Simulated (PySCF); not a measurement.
## Geometry relaxation of Ge2H6S

System: Ge2H6S (digermathiane).
Method: PBE0-D3(BJ)/def2-SVP geometry optimisation, gas phase (PySCF 2.14.0).

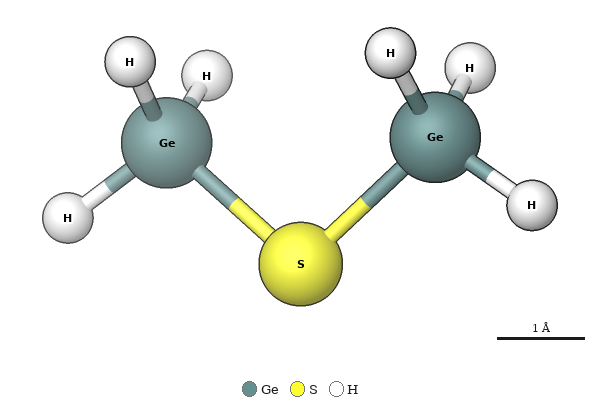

*The starting structure (ball-and-stick view, seen at a tilt). Sticks mark near contacts.*

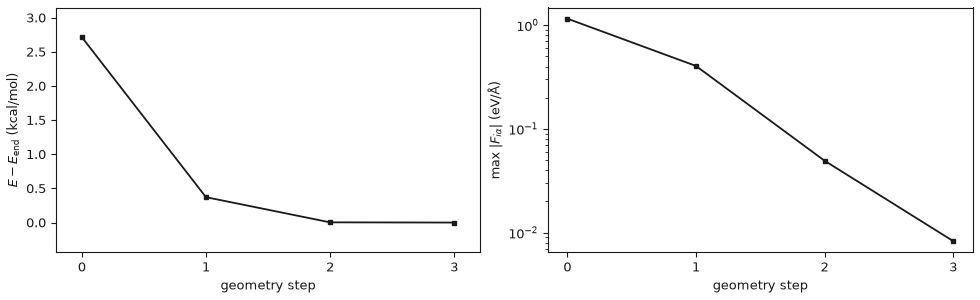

*Progress of the relaxation, step by step (steps are counted from 0).*

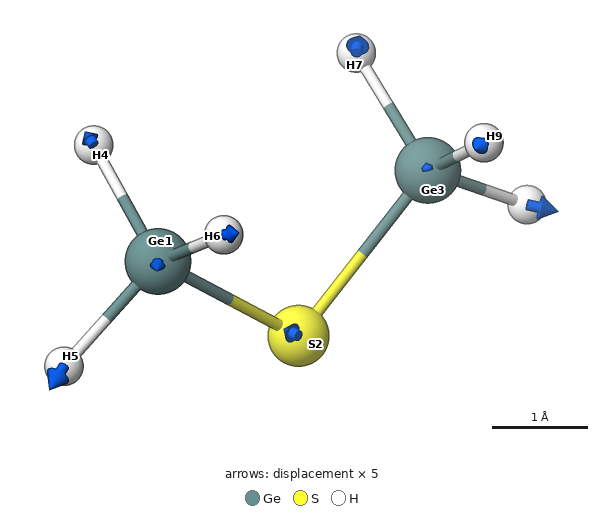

*The starting structure with the displacements as blue arrows, magnified 5 times (ball-and-stick view, seen at a tilt). The two geometries are laid on each other by the best rigid fit.*

The energy falls by 2.71 kcal/mol in 3 geometry steps. Largest force component: 1.2 eV/Å at the start, 0.0083 eV/Å at the end. H8 moves most after the best rigid fit: 0.070 Å. Largest moves by element: H 0.070 Å, S 0.046 Å, Ge 0.027 Å. Among the contacts that change: Ge3–H8 1.467 → 1.535 Å, Ge1–H4 1.479 → 1.540 Å, Ge1–H5 1.492 → 1.535 Å, Ge3–H7 1.513 → 1.540 Å. Among the angles that change: S2–Ge1–H4 112.4° → 110.1°, H7–Ge3–H9 107.6° → 109.6°. (Atoms are counted from 1 in the order of the input.)

The input that produced these results follows, with the program's output.

### Input file
```
{"job": {"xc": "PBE0", "basis": "def2-SVP", "d3": "d3bj", "grid": 1, "shake": 0.01, "kind": "geom"}, "charge": 0, "multiplicity": 1}
Ge     1.592360     0.473150     0.339350
S      0.029930     0.776930    -1.224390
Ge    -1.586870    -0.446990    -0.339860
H      1.974070    -0.948620     0.484460
H      2.760480     1.276500    -0.125030
H      1.097080     1.007100     1.668710
H     -1.126990    -1.878340    -0.165790
H     -2.707340    -0.360320    -1.282340
H     -1.974920     0.083430     1.038390
```

The first line tells a small driver script what to run in PySCF; the rest is the geometry in Å.

Launched with:
```bash
OMP_NUM_THREADS=1 python <driver script> task.json out
```

### What the program printed
```
step   0  E = -4554.51873209  max force = 0.022511
step   1  E = -4554.52246548  max force = 0.007876
step   2  E = -4554.52305293  max force = 0.000962
step   3  E = -4554.52305806  max force = 0.000161
optimisation converged
```

### Trajectory as extended XYZ (Å, eV, eV/Å), 4 frames, from step=0 to step=3
```
9
Properties=species:S:1:pos:R:3:forces:R:3 step=0 energy=-123934.76735
Ge    1.5924    0.4732    0.3393   -0.6610   0.6459  -0.1554
S     0.0299    0.7769   -1.2244    0.1927   0.0739  -0.0956
Ge   -1.5869   -0.4470   -0.3399    0.7471   0.0874   0.7585
H     1.9741   -0.9486    0.4845    0.2102  -1.1576   0.0531
H     2.7605    1.2765   -0.1250    0.6599   0.4590  -0.2799
H     1.0971    1.0071    1.6687   -0.1828   0.1337   0.3869
H    -1.1270   -1.8783   -0.1658    0.1671  -0.4787   0.0036
H    -2.7073   -0.3603   -1.2823   -1.0628   0.0826  -0.8716
H    -1.9749    0.0834    1.0384   -0.0706   0.1538   0.2003
9
Properties=species:S:1:pos:R:3:forces:R:3 step=1 energy=-123934.86894
Ge    1.5595    0.5916    0.2257    0.2308  -0.2152   0.0946
S     0.0203    0.7845   -1.3765   -0.0459  -0.0306   0.0397
Ge   -1.6028   -0.4506   -0.4629   -0.2587  -0.0546  -0.1790
H     1.9675   -0.9121    0.3827   -0.0940   0.4050  -0.0191
H     2.7655    1.4387   -0.2556   -0.1981  -0.1390   0.0908
H     1.0130    1.1237    1.5768    0.0618  -0.0613  -0.1752
H    -1.1304   -1.9176   -0.2928   -0.0556   0.1735  -0.0175
H    -2.7940   -0.3668   -1.4683    0.3186  -0.0334   0.2764
H    -2.0095    0.1295    0.9127    0.0411  -0.0445  -0.1107
9
Properties=species:S:1:pos:R:3:forces:R:3 step=2 energy=-123934.88493
Ge    1.5571    0.5864    0.2238    0.0286  -0.0494  -0.0021
S     0.0203    0.7779   -1.3804   -0.0055  -0.0085   0.0027
Ge   -1.6014   -0.4504   -0.4647   -0.0367   0.0160  -0.0488
H     1.9660   -0.8912    0.3887   -0.0076   0.0311  -0.0007
H     2.7511    1.4289   -0.2459   -0.0002   0.0063  -0.0015
H     1.0069    1.1164    1.5599   -0.0160   0.0136   0.0063
H    -1.1343   -1.9070   -0.2962    0.0065  -0.0119   0.0063
H    -2.7797   -0.3683   -1.4489    0.0269  -0.0055   0.0232
H    -1.9971    0.1283    0.9054    0.0041   0.0084   0.0146
9
Properties=species:S:1:pos:R:3:forces:R:3 step=3 energy=-123934.88507
Ge    1.5572    0.5851    0.2233    0.0021  -0.0013   0.0050
S     0.0226    0.7717   -1.3842    0.0022  -0.0083  -0.0048
Ge   -1.6012   -0.4509   -0.4658   -0.0019   0.0060  -0.0001
H     1.9694   -0.8889    0.3919    0.0020  -0.0027   0.0025
H     2.7490    1.4320   -0.2443    0.0005   0.0037  -0.0014
H     0.9984    1.1174    1.5559   -0.0049   0.0054  -0.0030
H    -1.1360   -1.9087   -0.2956   -0.0004  -0.0020   0.0046
H    -2.7801   -0.3678   -1.4454   -0.0031  -0.0022  -0.0029
H    -1.9903    0.1311    0.9059    0.0035   0.0013   0.0002
```

### Key numbers

```csv
quantity,value
outcome,converged
total energy,−4554.523058 hartree
dipole moment,1.40 D
point group,Cs
hardware,"1 CPU thread, shared host"
wall time,22 s
peak memory,0.46 GiB
```

Hardware used: one thread of AMD EPYC 7R43. The machine was shared with other jobs.
